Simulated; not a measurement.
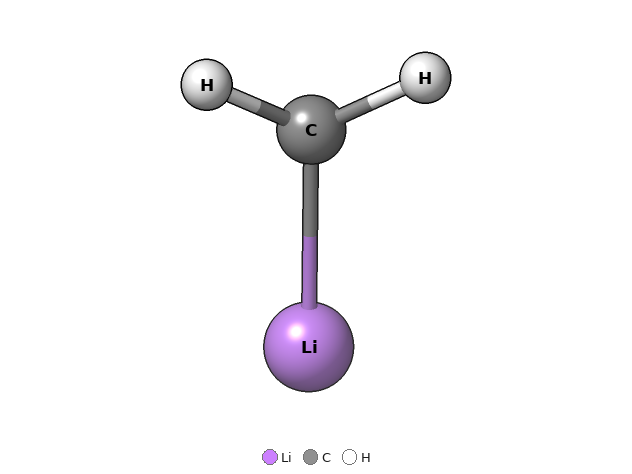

The species has charge −1 and is a spin singlet. Computed geometry: PBE0-D4/def2-TZVPD optimisation. No frequency run is at hand to confirm it as a minimum. Properties computed with RHF-CCSD(T), frozen core/def2-TZVPPD.

### Give the T1 diagnostic at this level.

0.056.

Time and hardware: the CCSD(T)/def2-TZVPPD run behind this (4 atoms in its input) took 3.5 s on 2 threads of Arm Neoverse V2. The host was shared with other jobs. The program was a development build.
